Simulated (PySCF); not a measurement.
# C₃H₆BNSi: NMR shifts at several levels of theory, part 2 of 2

PySCF 2.14.0. Atoms count from 0. The steps go on from the part before.

**8. Shielding tensors: OPBE/pcSseg-1**

What the job is given:

```
{"job": {"kind": "nmr", "xc": "OPBE", "basis": "pcSseg-1", "pop": false}, "charge": 0, "multiplicity": 1}
C     -0.295388    -1.731840    -3.015826
C     -0.315344    -0.806604    -2.031181
B     -0.924331    -1.187537    -0.655347
N     -1.912135     2.874352    -2.076110
C     -1.026588     2.131122    -2.169952
Si     0.372346     0.908035    -2.317729
H      0.114132    -1.539626    -4.016525
H     -0.698853    -2.738908    -2.849772
H     -1.373132    -2.299798    -0.493677
H     -0.953212    -0.398687     0.260830
H      1.367527     1.296233    -1.279989
H      0.944707     1.069325    -3.684656
```

Level: GIAO OPBE/pcSseg-1 NMR shielding, non-relativistic, gas phase.

Output:

```text
coarse grid: 10752 points
cycle   1  E = -486.7110306807  dE =  2.750e-01  |g| = 4.598e-01  |ddm| = 3.181e+00
cycle   2  E = -486.4974350883  dE =  2.136e-01  |g| = 1.016e+00  |ddm| = 1.218e+00
cycle   3  E = -486.7479158168  dE = -2.505e-01  |g| = 3.239e-01  |ddm| = 8.581e-01
cycle   4  E = -486.7710592020  dE = -2.314e-02  |g| = 7.846e-02  |ddm| = 2.320e-01
cycle   5  E = -486.7720280751  dE = -9.689e-04  |g| = 4.817e-02  |ddm| = 8.670e-02
cycle   6  E = -486.7726399309  dE = -6.119e-04  |g| = 1.112e-02  |ddm| = 4.430e-02
cycle   7  E = -486.7726803222  dE = -4.039e-05  |g| = 2.567e-03  |ddm| = 1.378e-02
cycle   8  E = -486.7726823749  dE = -2.053e-06  |g| = 4.482e-04  |ddm| = 3.279e-03
final grid: 99984 points
cycle   9  E = -486.7889880473  dE = -1.291e-04  |g| = 9.819e-03  |ddm| = 4.823e-02
cycle  10  E = -486.7889767946  dE =  1.125e-05  |g| = 1.057e-02  |ddm| = 2.203e-02
cycle  11  E = -486.7890097214  dE = -3.293e-05  |g| = 2.865e-03  |ddm| = 1.351e-02
cycle  12  E = -486.7890108711  dE = -1.150e-06  |g| = 1.989e-03  |ddm| = 3.391e-03
cycle  13  E = -486.7890118646  dE = -9.935e-07  |g| = 4.910e-04  |ddm| = 1.495e-03
cycle  14  E = -486.7890119197  dE = -5.510e-08  |g| = 1.709e-04  |ddm| = 4.404e-04
cycle  15  E = -486.7890119269  dE = -7.172e-09  |g| = 4.918e-05  |ddm| = 1.423e-04
cycle  16  E = -486.7890119274  dE = -5.866e-10  |g| = 8.508e-06  |ddm| = 4.748e-05
converged SCF energy = -486.7890119274

GIAO shielding tensors (ppm)
atom      isotropic    diamagn.    paramagn.     s11        s22        s33       span
  0 C       13.039     249.407    -236.369    -95.017     -6.071    140.204    235.222
  1 C       42.384     262.814    -220.430    -59.456     -7.360    193.968    253.424
  2 B       30.080     196.658    -166.578    -24.495     -4.405    119.139    143.633
  3 N      -89.488     336.267    -425.755   -285.324   -276.826    293.686    579.010
  4 C       69.364     262.621    -193.257    -39.923    -36.646    284.662    324.586
  5 Si     426.252     881.151    -454.899    375.043    437.076    466.638     91.594
  6 H       23.461      27.359      -3.899     19.164     23.535     27.683      8.519
  7 H       23.643      28.710      -5.066     20.541     24.039     26.350      5.809
  8 H       24.103      31.559      -7.456     19.094     26.249     26.967      7.873
  9 H       23.994      32.417      -8.422     18.376     25.991     27.616      9.240
 10 H       26.363      29.313      -2.950     23.867     24.606     30.616      6.748
 11 H       26.655      26.953      -0.298     23.852     25.339     30.776      6.925
```

Wall time 20 s (1 thread of Arm Neoverse V1, shared host); peak memory 0.59 GiB.

In short: δ C0 172.1, C1 142.7, C4 115.8, B2 70.2, H6 7.77, H7 7.59 ppm.

**9. Shielding tensors: KT2/pcSseg-1**

Settings changed since step 8:

```diff
@@ -1,2 +1,2 @@
-{"job": {"kind": "nmr", "xc": "OPBE", "basis": "pcSseg-1", "pop": false}, "charge": 0, "multiplicity": 1}
+{"job": {"kind": "nmr", "xc": "KT2", "basis": "pcSseg-1", "pop": false}, "charge": 0, "multiplicity": 1}
 C     -0.295388    -1.731840    -3.015826
```

Level: GIAO KT2/pcSseg-1 NMR shielding, non-relativistic, gas phase.

Output:

```text
coarse grid: 10752 points
cycle   1  E = -492.8912642254  dE =  3.075e-01  |g| = 4.677e-01  |ddm| = 3.118e+00
cycle   2  E = -492.6511453460  dE =  2.401e-01  |g| = 1.056e+00  |ddm| = 1.210e+00
cycle   3  E = -492.9326449420  dE = -2.815e-01  |g| = 2.985e-01  |ddm| = 8.860e-01
cycle   4  E = -492.9527563233  dE = -2.011e-02  |g| = 7.910e-02  |ddm| = 2.276e-01
cycle   5  E = -492.9538530336  dE = -1.097e-03  |g| = 4.510e-02  |ddm| = 9.398e-02
cycle   6  E = -492.9544027344  dE = -5.497e-04  |g| = 1.089e-02  |ddm| = 4.298e-02
cycle   7  E = -492.9544408301  dE = -3.810e-05  |g| = 3.154e-03  |ddm| = 1.433e-02
cycle   8  E = -492.9544439485  dE = -3.118e-06  |g| = 4.205e-04  |ddm| = 3.710e-03
final grid: 99984 points
cycle   9  E = -492.9646665218  dE = -1.506e-04  |g| = 1.556e-02  |ddm| = 3.627e-02
cycle  10  E = -492.9645994567  dE =  6.707e-05  |g| = 2.114e-02  |ddm| = 2.951e-02
cycle  11  E = -492.9646853442  dE = -8.589e-05  |g| = 1.118e-02  |ddm| = 2.194e-02
cycle  12  E = -492.9647134707  dE = -2.813e-05  |g| = 2.227e-03  |ddm| = 6.897e-03
cycle  13  E = -492.9647146903  dE = -1.220e-06  |g| = 4.952e-04  |ddm| = 2.213e-03
cycle  14  E = -492.9647147641  dE = -7.379e-08  |g| = 1.216e-04  |ddm| = 5.895e-04
cycle  15  E = -492.9647147674  dE = -3.251e-09  |g| = 6.323e-05  |ddm| = 1.411e-04
cycle  16  E = -492.9647147685  dE = -1.162e-09  |g| = 9.115e-06  |ddm| = 6.096e-05
cycle  17  E = -492.9647147685  dE = -2.115e-11  |g| = 1.014e-06  |ddm| = 1.183e-05
converged SCF energy = -492.9647147685

GIAO shielding tensors (ppm)
atom      isotropic    diamagn.    paramagn.     s11        s22        s33       span
  0 C       15.383     250.678    -235.294    -87.462     -1.567    135.179    222.641
  1 C       40.227     262.471    -222.244    -60.004     -7.897    188.581    248.585
  2 B       29.178     197.938    -168.760    -24.422     -4.422    116.378    140.800
  3 N      -83.693     337.684    -421.376   -275.568   -265.190    289.679    565.247
  4 C       73.950     262.128    -188.177    -33.571    -29.340    284.762    318.333
  5 Si     430.510     883.114    -452.604    378.927    440.423    472.180     93.253
  6 H       23.699      27.419      -3.720     20.000     23.494     27.604      7.604
  7 H       24.006      28.941      -4.935     21.199     24.153     26.665      5.466
  8 H       24.294      31.679      -7.384     19.582     26.330     26.970      7.387
  9 H       24.085      32.531      -8.446     18.795     25.860     27.600      8.805
 10 H       26.299      29.519      -3.220     23.719     24.568     30.610      6.891
 11 H       26.600      27.072      -0.472     23.768     25.287     30.745      6.977
```

It took 21 s on 1 thread of Arm Neoverse V1, shared host; peak memory 0.59 GiB.

This run: δ C0 167.8, C1 143.0, C4 109.3, B2 70.7, H6 7.48, H7 7.17 ppm.

**10. Nuclear shieldings: KT3/pcSseg-1**

Settings changed since step 9:

```diff
@@ -1,2 +1,2 @@
-{"job": {"kind": "nmr", "xc": "KT2", "basis": "pcSseg-1", "pop": false}, "charge": 0, "multiplicity": 1}
+{"job": {"kind": "nmr", "xc": "KT3", "basis": "pcSseg-1", "pop": false}, "charge": 0, "multiplicity": 1}
 C     -0.295388    -1.731840    -3.015826
```

Method: GIAO KT3/pcSseg-1 NMR shielding, non-relativistic, gas phase.

Output:

```text
coarse grid: 10752 points
cycle   1  E = -492.3850750569  dE =  2.948e-01  |g| = 4.925e-01  |ddm| = 3.143e+00
cycle   2  E = -492.1215618616  dE =  2.635e-01  |g| = 1.109e+00  |ddm| = 1.287e+00
cycle   3  E = -492.4292318564  dE = -3.077e-01  |g| = 3.238e-01  |ddm| = 9.358e-01
cycle   4  E = -492.4531003660  dE = -2.387e-02  |g| = 7.925e-02  |ddm| = 2.454e-01
cycle   5  E = -492.4541128038  dE = -1.012e-03  |g| = 4.918e-02  |ddm| = 9.528e-02
cycle   6  E = -492.4547618634  dE = -6.491e-04  |g| = 1.149e-02  |ddm| = 4.575e-02
cycle   7  E = -492.4548040235  dE = -4.216e-05  |g| = 3.287e-03  |ddm| = 1.495e-02
cycle   8  E = -492.4548073809  dE = -3.357e-06  |g| = 4.339e-04  |ddm| = 3.824e-03
final grid: 99984 points
cycle   9  E = -492.4621597966  dE = -1.463e-04  |g| = 1.132e-02  |ddm| = 3.934e-02
cycle  10  E = -492.4621371703  dE =  2.263e-05  |g| = 1.290e-02  |ddm| = 1.506e-02
cycle  11  E = -492.4621459388  dE = -8.768e-06  |g| = 1.109e-02  |ddm| = 1.400e-02
cycle  12  E = -492.4621737263  dE = -2.779e-05  |g| = 1.344e-03  |ddm| = 6.125e-03
cycle  13  E = -492.4621742010  dE = -4.747e-07  |g| = 2.796e-04  |ddm| = 1.360e-03
cycle  14  E = -492.4621742213  dE = -2.031e-08  |g| = 1.017e-04  |ddm| = 3.498e-04
cycle  15  E = -492.4621742236  dE = -2.306e-09  |g| = 5.014e-05  |ddm| = 1.155e-04
cycle  16  E = -492.4621742244  dE = -7.723e-10  |g| = 7.063e-06  |ddm| = 4.870e-05
converged SCF energy = -492.4621742244

GIAO shielding tensors (ppm)
atom      isotropic    diamagn.    paramagn.     s11        s22        s33       span
  0 C       17.840     249.530    -231.691    -86.993      3.861    136.651    223.644
  1 C       43.183     262.440    -219.257    -55.776     -4.024    189.349    245.124
  2 B       32.894     197.614    -164.720    -17.243     -0.388    116.313    133.556
  3 N      -80.633     337.651    -418.284   -272.182   -262.739    293.022    565.204
  4 C       73.552     262.595    -189.043    -34.034    -30.200    284.889    318.923
  5 Si     433.671     882.298    -448.627    383.427    443.869    473.717     90.291
  6 H       23.902      27.411      -3.509     20.119     23.749     27.840      7.721
  7 H       24.123      29.011      -4.887     21.223     24.305     26.843      5.620
  8 H       24.647      31.871      -7.224     20.115     26.636     27.190      7.075
  9 H       24.468      33.065      -8.597     19.342     26.177     27.884      8.542
 10 H       26.647      29.956      -3.309     24.141     24.899     30.900      6.759
 11 H       26.932      27.118      -0.186     24.151     25.620     31.024      6.874
```

Run time: 20 s. Hardware: 1 thread of Arm Neoverse V1, shared host; peak memory 0.59 GiB.

In short: δ C0 164.5, C1 139.1, C4 108.8, B2 67.6, H6 7.42, H7 7.20 ppm.

**11. Shielding tensors: B97-D/pcSseg-1**

Settings changed since step 10:

```diff
@@ -1,2 +1,2 @@
-{"job": {"kind": "nmr", "xc": "KT3", "basis": "pcSseg-1", "pop": false}, "charge": 0, "multiplicity": 1}
+{"job": {"kind": "nmr", "xc": "B97-D", "basis": "pcSseg-1", "pop": false}, "charge": 0, "multiplicity": 1}
 C     -0.295388    -1.731840    -3.015826
```

Method: GIAO B97-D/pcSseg-1 NMR shielding, non-relativistic, gas phase.

Output:

```text
coarse grid: 10752 points
cycle   1  E = -486.6917012586  dE =  2.685e-01  |g| = 4.958e-01  |ddm| = 3.163e+00
cycle   2  E = -486.4375605479  dE =  2.541e-01  |g| = 1.106e+00  |ddm| = 1.240e+00
cycle   3  E = -486.7327491076  dE = -2.952e-01  |g| = 3.461e-01  |ddm| = 9.117e-01
cycle   4  E = -486.7594213922  dE = -2.667e-02  |g| = 7.723e-02  |ddm| = 2.393e-01
cycle   5  E = -486.7603134747  dE = -8.921e-04  |g| = 5.087e-02  |ddm| = 9.548e-02
cycle   6  E = -486.7609972747  dE = -6.838e-04  |g| = 1.221e-02  |ddm| = 4.654e-02
cycle   7  E = -486.7610457391  dE = -4.846e-05  |g| = 3.168e-03  |ddm| = 1.519e-02
cycle   8  E = -486.7610487836  dE = -3.044e-06  |g| = 4.213e-04  |ddm| = 3.686e-03
final grid: 99984 points
cycle   9  E = -486.7857039049  dE = -6.503e-05  |g| = 9.631e-03  |ddm| = 2.988e-02
cycle  10  E = -486.7856698982  dE =  3.401e-05  |g| = 1.471e-02  |ddm| = 1.814e-02
cycle  11  E = -486.7857094417  dE = -3.954e-05  |g| = 7.961e-03  |ddm| = 1.350e-02
cycle  12  E = -486.7857237367  dE = -1.430e-05  |g| = 1.329e-03  |ddm| = 4.842e-03
cycle  13  E = -486.7857241734  dE = -4.366e-07  |g| = 3.710e-04  |ddm| = 1.443e-03
cycle  14  E = -486.7857242116  dE = -3.820e-08  |g| = 1.329e-04  |ddm| = 4.253e-04
cycle  15  E = -486.7857242162  dE = -4.615e-09  |g| = 3.514e-05  |ddm| = 1.227e-04
cycle  16  E = -486.7857242165  dE = -3.558e-10  |g| = 6.869e-06  |ddm| = 3.780e-05
converged SCF energy = -486.7857242165

GIAO shielding tensors (ppm)
atom      isotropic    diamagn.    paramagn.     s11        s22        s33       span
  0 C        7.589     249.476    -241.886   -101.552     -8.676    132.996    234.548
  1 C       33.211     261.689    -228.478    -69.811    -18.992    188.437    258.248
  2 B       28.489     196.695    -168.207    -22.450     -5.823    113.740    136.190
  3 N      -92.600     337.399    -429.998   -289.451   -280.595    292.248    581.699
  4 C       64.036     262.189    -198.154    -48.038    -44.450    284.596    332.634
  5 Si     415.436     880.986    -465.550    361.803    426.226    458.279     96.475
  6 H       23.876      27.407      -3.532     19.825     23.891     27.910      8.086
  7 H       24.089      28.973      -4.884     21.098     24.375     26.793      5.694
  8 H       24.625      32.038      -7.413     19.877     26.709     27.289      7.412
  9 H       24.461      32.964      -8.502     19.106     26.329     27.948      8.843
 10 H       26.711      30.016      -3.305     24.233     24.983     30.917      6.684
 11 H       26.999      27.379      -0.380     24.233     25.709     31.055      6.822
```

Wall time 20 s (1 thread of Arm Neoverse V1, shared host); peak memory 0.59 GiB.

Key values: δ C0 171.6, C1 146.0, C4 115.1, B2 69.7, H6 7.53, H7 7.32 ppm.

**12. NMR shieldings: B3LYP/pcSseg-1**

Settings changed since step 11:

```diff
@@ -1,2 +1,2 @@
-{"job": {"kind": "nmr", "xc": "B97-D", "basis": "pcSseg-1", "pop": false}, "charge": 0, "multiplicity": 1}
+{"job": {"kind": "nmr", "xc": "B3LYP", "basis": "pcSseg-1", "pop": false}, "charge": 0, "multiplicity": 1}
 C     -0.295388    -1.731840    -3.015826
```

With the program's defaults for keys left out, this is: GIAO B3LYP/pcSseg-1 NMR shielding, non-relativistic, gas phase.

Output:

```text
coarse grid: 10752 points
cycle   1  E = -486.8766602398  dE =  3.198e-01  |g| = 4.543e-01  |ddm| = 3.104e+00
cycle   2  E = -486.7386590372  dE =  1.380e-01  |g| = 8.928e-01  |ddm| = 9.494e-01
cycle   3  E = -486.9242138585  dE = -1.856e-01  |g| = 1.906e-01  |ddm| = 6.212e-01
cycle   4  E = -486.9317123985  dE = -7.499e-03  |g| = 5.507e-02  |ddm| = 1.480e-01
cycle   5  E = -486.9322865057  dE = -5.741e-04  |g| = 2.647e-02  |ddm| = 5.497e-02
cycle   6  E = -486.9324653222  dE = -1.788e-04  |g| = 4.717e-03  |ddm| = 2.241e-02
cycle   7  E = -486.9324721155  dE = -6.793e-06  |g| = 1.240e-03  |ddm| = 5.820e-03
final grid: 99984 points
cycle   8  E = -486.9742143359  dE = -1.548e-05  |g| = 5.106e-03  |ddm| = 1.552e-02
cycle   9  E = -486.9742077430  dE =  6.593e-06  |g| = 7.079e-03  |ddm| = 1.024e-02
cycle  10  E = -486.9742211105  dE = -1.337e-05  |g| = 1.407e-03  |ddm| = 6.150e-03
cycle  11  E = -486.9742215643  dE = -4.538e-07  |g| = 3.705e-04  |ddm| = 1.078e-03
cycle  12  E = -486.9742215906  dE = -2.631e-08  |g| = 1.262e-04  |ddm| = 2.957e-04
cycle  13  E = -486.9742215941  dE = -3.496e-09  |g| = 4.799e-05  |ddm| = 1.209e-04
cycle  14  E = -486.9742215947  dE = -5.676e-10  |g| = 5.750e-06  |ddm| = 3.506e-05
converged SCF energy = -486.9742215947

GIAO shielding tensors (ppm)
atom      isotropic    diamagn.    paramagn.     s11        s22        s33       span
  0 C       -0.623     249.736    -250.360   -121.291    -14.298    133.718    255.009
  1 C       26.026     262.264    -236.238    -85.880    -27.080    191.039    276.918
  2 B       21.328     196.070    -174.742    -32.847    -16.400    113.231    146.078
  3 N     -110.156     338.065    -448.221   -316.101   -306.571    292.203    608.304
  4 C       56.656     262.071    -205.415    -60.677    -56.870    287.515    348.192
  5 Si     405.503     879.766    -474.264    349.744    416.904    449.860    100.116
  6 H       23.833      27.390      -3.557     19.532     23.842     28.124      8.592
  7 H       24.034      28.925      -4.891     20.869     24.243     26.991      6.123
  8 H       24.491      31.958      -7.467     19.566     26.802     27.106      7.540
  9 H       24.331      32.719      -8.388     18.839     26.203     27.952      9.113
 10 H       26.697      29.757      -3.060     24.156     24.939     30.996      6.840
 11 H       26.968      27.361      -0.393     24.161     25.672     31.071      6.910
```

Run time: 18 s. Hardware: 1 thread of Arm Neoverse V1, shared host; peak memory 0.7 GiB.

This run: δ C0 179.9, C1 153.2, C4 122.6, B2 76.5, H6 7.55, H7 7.35 ppm.

**13. Comparing the runs: NMR shifts**

Shifts (ppm) of some atoms, chosen among heavy atoms and hydrogens apart, with basis size and wall time:

```tsv
run	C0	C1	C4	H9	H8	B2	N3	functions	time
HF/pcSseg-1	180.6	144.0	133.5	6.72	6.59	71.2	383.1	139	8.4 s
LDA/pcSseg-1	188.3	163.0	124.5	7.68	7.54	85.7	387.6	139	15 s
PBE/pcSseg-1	179.0	153.0	118.7	7.33	7.18	76.8	370.1	139	20 s
BLYP/pcSseg-1	177.5	154.3	117.3	7.09	6.93	76.3	370.2	139	20 s
BP86/pcSseg-1	178.6	152.5	118.5	7.27	7.11	75.3	366.5	139	20 s
OPBE/pcSseg-1	172.1	142.7	115.8	7.23	7.13	70.2	353.6	139	20 s
KT2/pcSseg-1	167.8	143.0	109.3	7.09	6.88	70.7	348.0	139	21 s
KT3/pcSseg-1	164.5	139.1	108.8	6.85	6.67	67.6	342.6	139	20 s
B97-D/pcSseg-1	171.6	146.0	115.1	6.95	6.78	69.7	353.4	139	20 s
B3LYP/pcSseg-1	179.9	153.2	122.6	7.05	6.89	76.5	373.7	139	18 s
```

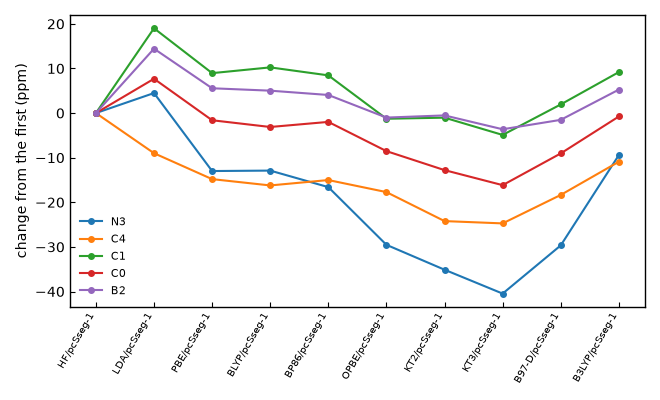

How five of the tabulated atoms move from run to run.

**14. Results**

The summary covers parts 1 to 2.

| quantity | value |
| --- | --- |
| point group | C1 |
| rotational constants (main isotopes) | 4.90, 1.73, 1.52 GHz |
| 13C shifts against TMS (HF/pcSseg-1) | 180.6, 144.0, 133.5 ppm |
| 1H shifts against TMS (HF/pcSseg-1) | 7.60, 7.52, 6.72, 6.59, 4.49, 4.29 ppm |
| 11B shifts against BF3·OEt2 (HF/pcSseg-1) | 71.2 ppm |
| 15N shifts against NH3 (HF/pcSseg-1) | 383.1 ppm |
| 29Si shifts against TMS (HF/pcSseg-1) | -57.1 ppm |
| range of the shift of N3 | 342.6 to 387.6 ppm |

In words: Single values in the summary come from the first sound run of each kind (HF/pcSseg-1), which need not be the best level. The start of the PBE0/def2-SVP relaxation was shaken at random by about 0.01 Å, so part of the energy gained, and of the first lengths quoted, undoes that. Over 33 steps the energy fell by 0.991 eV; of the close pairs, B2–N3 changed most, 1.759 to 4.415 Å. The frame itself reshapes: B2···N3 goes from 1.76 to 4.42 Å. The structure rearranged or came apart on optimisation; the results belong to the end geometry, not to the formula as drawn. Shifts at one fixed geometry are not the observed spectrum, which averages over the motion. At HF/pcSseg-1: The widest tensor belongs to N3: span 617 ppm, with a paramagnetic part of -453 ppm. In ppm, N3 moves most: its shift spreads over 45.0 ppm, from 342.6 (KT3/pcSseg-1) to 387.6 (LDA/pcSseg-1).
